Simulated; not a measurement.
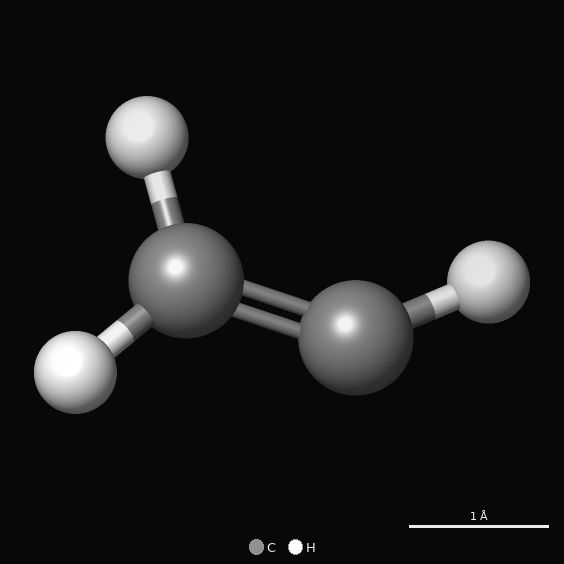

Rendered structure (ball-and-stick style).

The species is neutral and a spin doublet. The computed structure is the end point of a PBE0-D4/def2-TZVP optimisation. No frequency run is at hand to confirm it as a minimum.

> Which formula does it have?

C₂H₃, 5 atoms: 2 carbon and 3 hydrogen.

> What is the point group of this geometry?

Cs.

> Give a SMILES string for it.

[CH]=C

More results for the same structure follow; atom numbers are the same in all pictures, views and colours differ.

**Shape**

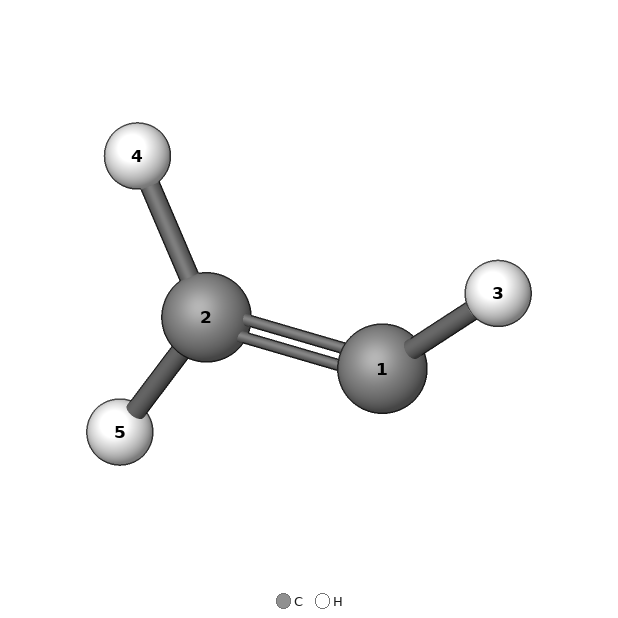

Numbered structure. No frequency run is at hand to confirm it as a minimum.

Give these bond angles: C2–C1–H3, C1–C2–H4, C1–C2–H5, H4–C2–H5.

```
   angle  degrees
C2–C1–H3    138.4
C1–C2–H4    121.7
C1–C2–H5    122.1
H4–C2–H5    116.2
```

**Charges**

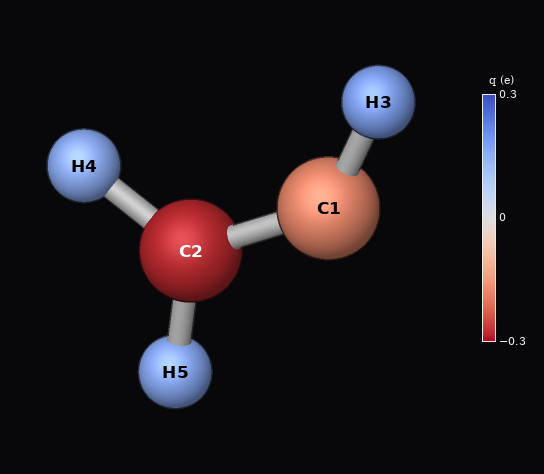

Atoms are coloured by their Mulliken charges. No frequency run is at hand to confirm it as a minimum. Method: UKS PBE0-D4/def2-TZVP.

List the Mulliken charges.

```
atom  value (e)
  C1      −0.17
  C2      −0.28
  H3       0.16
  H4       0.14
  H5       0.15
```

**Electronic properties**

No frequency run is at hand to confirm it as a minimum. Properties computed with UKS PBE0-D4/def2-TZVPP.

Predict the main results.

- HOMO energy (Kohn–Sham orbital): −6.93 eV
- ⟨S²⟩ of the determinant: 0.764

**Dipole moment**

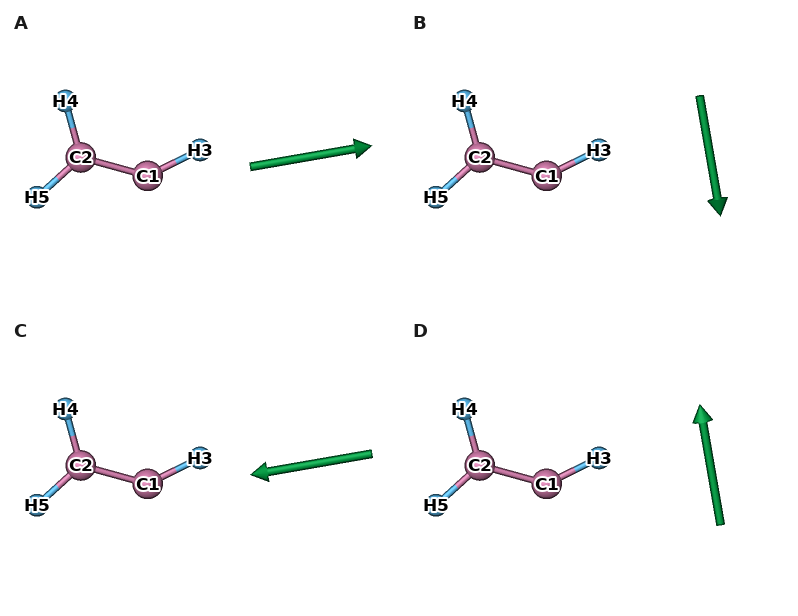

The same molecule four times, each with an arrow. No frequency run is at hand to confirm it as a minimum. Level of theory: UKS PBE0-D4/def2-TZVP.

> Which arrow points along the dipole moment, from the negative to the positive end?

D. The dipole moment is 0.70 D; it points from the side of C1, H5 to the side of H4 (the outermost atoms at the two ends).

Mulliken values depend strongly on the basis set and can even reverse the polarity of a bond.

Wall-clock times with 5 atoms in the input: PBE0-D4/def2-TZVPP, 1.1 s; PBE0-D4/def2-TZVP relaxation, 6 s. They ran on 2 threads of Arm Neoverse V1. Launch command: `dft run in.yaml --threads 2 --pin off --events-out ev --progress --plain --max-ram 4352MiB`. The times give a sense of scale, and aren't a controlled comparison. The hosts were shared, so the times are rough. The program was a development build.
